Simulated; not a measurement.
**Frequency calculation, with input and output: C2H5NSi**

The run: frequency calculation of C2H5NSi, SMILES C[SiH2]C#N. Method and program: PBE/def2-SVP, RKS.

The geometry was optimised with PBE/def2-SVP. Figures and captions count atoms from 1; the log counts them from 0 in places.

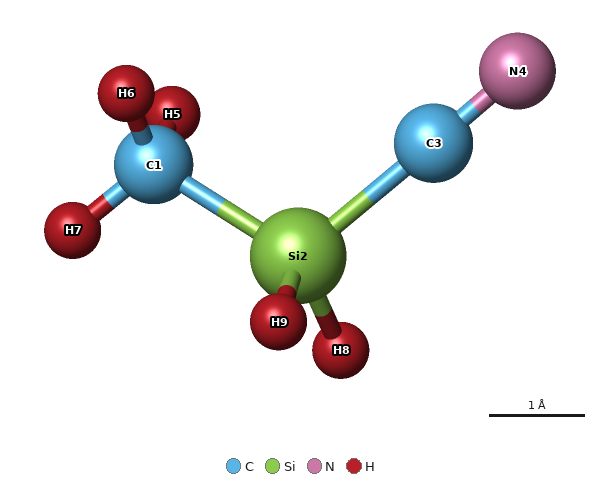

The structure (ball-and-stick view, seen at a tilt; atoms are numbered from 1 in the order of the input).

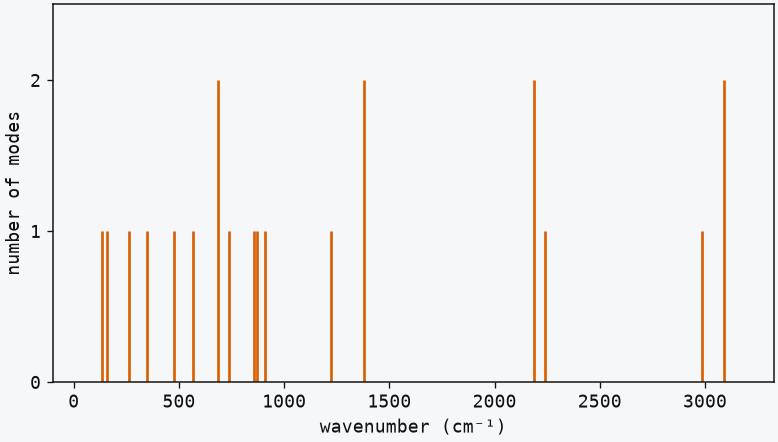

Harmonic vibrational wavenumbers from the force constants; neighbouring modes closer than 13 cm⁻¹ are counted in one stick. 21 modes from 136 to 3094 cm⁻¹, none imaginary.

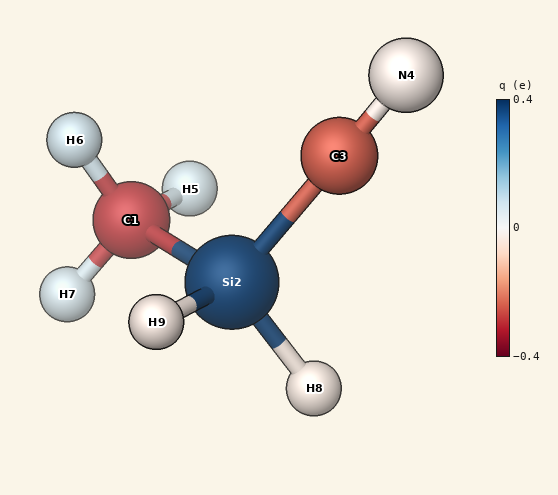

Mulliken charges, as the colour of each atom (ball-and-stick view, seen at a tilt; atoms are numbered from 1 in the order of the input; Mulliken charges depend strongly on the basis). By element: C −0.29 to −0.24, Si +0.38, N −0.03 and H −0.03 to +0.09 e.

The input that produced these results follows, with the program's output.

### Input file
```yaml
crystal:
  periodic: [false, false, false]
  atoms:
    - {symbol: C, position_ang: [-0.681323, 0.942854, -0.503403]}
    - {symbol: Si, position_ang: [-0.140308, -0.559878, 0.490361]}
    - {symbol: C, position_ang: [1.659009, -0.923296, 0.132497]}
    - {symbol: N, position_ang: [2.788822, -1.136160, -0.104320]}
    - {symbol: H, position_ang: [-0.565229, 0.758108, -1.589672]}
    - {symbol: H, position_ang: [-0.077963, 1.831534, -0.231754]}
    - {symbol: H, position_ang: [-1.747624, 1.168015, -0.298767]}
    - {symbol: H, position_ang: [-0.905695, -1.795985, 0.117485]}
    - {symbol: H, position_ang: [-0.241388, -0.331492, 1.970373]}
basis:
  gaussian: {orbitals: def2-SVP}
hamiltonian: {xc: {name: PBE}}
phonons: {temperatures: {t_min: 298.15, t_max: 298.15, t_step: 1}}
```

Launched with:
```bash
dft run run.yaml --threads 1 --pin off --max-ram 3480MiB --events-out events.jsonl --progress --plain --runs-dir runs
```

### Output
```
Functional definition: PBE
  name "PBE"
  parameter kappa = 0.804
  parameter beta = 0.06672455060314922
  exchange = pbe_x(kappa = kappa, mu = beta*pi^2/3)
  correlation = pbe_c(beta = beta)
974 factors; their error is unknown
mean field evaluation 1: about -11499.8854 eV, gradient 6.0e1 eV
mean field evaluation 2: about -11480.7629 eV, gradient 1.0e2 eV
mean field evaluation 4: about -11508.7869 eV, gradient 6.2e0 eV
mean field evaluation 8: about -11508.9024 eV, gradient 1.3e-1 eV
mean field evaluation 16: about -11508.8447 eV, gradient 7.0e-5 eV
mean field -11508.84466179 eV, -422.9422403457 hartree, gradient 3.0e-6 eV, S^2 0.000000; 0 other end points of the search recorded, 0 dependent functions left out
the calculation of the forces begins
reference -11508.84469368 eV, -422.9422415174 hartree; 19, 19 occupied and 66, 66 virtual orbitals, 974 factors
these checks for a lower state are left out or cut short: stability, starts, cluster_reference, orbital_swaps, neighbouring_geometries, increment
974 factors; their error is unknown
mean field -11508.84451378 eV, -422.9422349064 hartree, gradient 6.9e-7 eV, S^2 0.000000; 0 other end points of the search recorded, 0 dependent functions left out
[... from here on the field's lines of each further geometry are left out, up to the last ...]
the calculation of the forces begins
reference -11508.84464178 eV, -422.9422396102 hartree; 19, 19 occupied and 66, 66 virtual orbitals, 974 factors
these checks for a lower state are left out or cut short: stability, starts, cluster_reference, orbital_swaps, neighbouring_geometries, increment
974 factors; their error is unknown
mean field -11508.84460903 eV, -422.9422384069 hartree, gradient 1.3e-6 eV, S^2 0.000000; 0 other end points of the search recorded, 0 dependent functions left out
the calculation of the forces begins
reference -11508.84464092 eV, -422.9422395786 hartree; 19, 19 occupied and 66, 66 virtual orbitals, 974 factors
Total energy: -11508.84469368 eV, -422.9422415174 hartree
Atom 0 at    -0.681323     0.942854    -0.503403 Å, force     0.000098    -0.000861     0.000618 eV/Å
Atom 1 at    -0.140308    -0.559878     0.490361 Å, force     0.000616     0.000336    -0.000496 eV/Å
Atom 2 at     1.659009    -0.923296     0.132497 Å, force    -0.000515     0.000213     0.000007 eV/Å
Atom 3 at     2.788822    -1.136160    -0.104320 Å, force     0.000366    -0.000273     0.000081 eV/Å
Atom 4 at    -0.565229     0.758108    -1.589672 Å, force    -0.000130     0.000527     0.000058 eV/Å
Atom 5 at    -0.077963     1.831534    -0.231754 Å, force    -0.000327     0.000155    -0.000389 eV/Å
Atom 6 at    -1.747624     1.168015    -0.298767 Å, force     0.000260     0.000045    -0.000154 eV/Å
Atom 7 at    -0.905695    -1.795985     0.117485 Å, force    -0.000180    -0.000031     0.000189 eV/Å
Atom 8 at    -0.241388    -0.331492     1.970373 Å, force    -0.000188    -0.000112     0.000085 eV/Å
Dipole moment:    -0.715153     0.292597     0.025137 e Å
Vibrations: 136.49 155.93 261.47 346.30 474.95 565.22 681.83 685.50 737.27 856.52 870.06 909.30 1220.25 1379.47 1383.25 2185.39 2190.50 2239.38 2985.13 3087.44 3094.00 cm⁻¹, zero-point energy 1.639422 eV
```

### Key numbers

```csv
quantity,value
outcome,converged
total energy,−422.942242 hartree
basis functions,85
largest force,0.001 eV/Å
zero-point energy,0.060248 hartree
dipole moment,3.71 D
"wavenumbers, lowest and highest",136 and 3094 cm⁻¹
hardware,"1 thread of Intel Xeon @ 2.50GHz (Skylake/Cascade Lake), 16 GiB of memory available, shared host"
wall time,74 s
peak memory,0.13 GiB
```
